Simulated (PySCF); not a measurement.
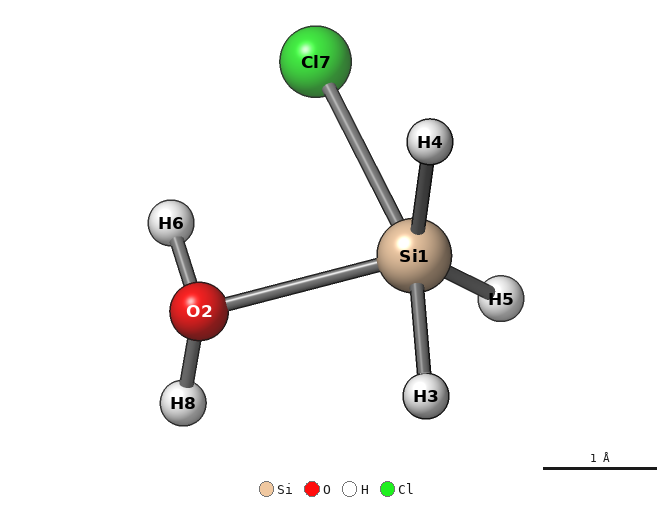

The picture comes from a calculation with PySCF.

The atoms are numbered. Geometry: start.

What are the angles O2–Si1–H3, O2–Si1–H4, O2–Si1–H5, O2–Si1–Cl7, H3–Si1–H4, H3–Si1–H5, H3–Si1–Cl7, H4–Si1–H5, H4–Si1–Cl7, H5–Si1–Cl7, Si1–O2–H6, Si1–O2–H8, H6–O2–H8?

| angle | degrees |
| --- | --- |
| O2–Si1–H3 | 85.0 |
| O2–Si1–H4 | 109.8 |
| O2–Si1–H5 | 111.2 |
| O2–Si1–Cl7 | 76.5 |
| H3–Si1–H4 | 101.0 |
| H3–Si1–H5 | 100.5 |
| H3–Si1–Cl7 | 161.5 |
| H4–Si1–H5 | 134.9 |
| H4–Si1–Cl7 | 86.3 |
| H5–Si1–Cl7 | 85.6 |
| Si1–O2–H6 | 95.7 |
| Si1–O2–H8 | 113.9 |
| H6–O2–H8 | 110.6 |

The PBE0-D4/def2-SVP run behind this (8 atoms in its input) took 28 s on 4 threads of AMD EPYC 9R45. The host was shared with other jobs.
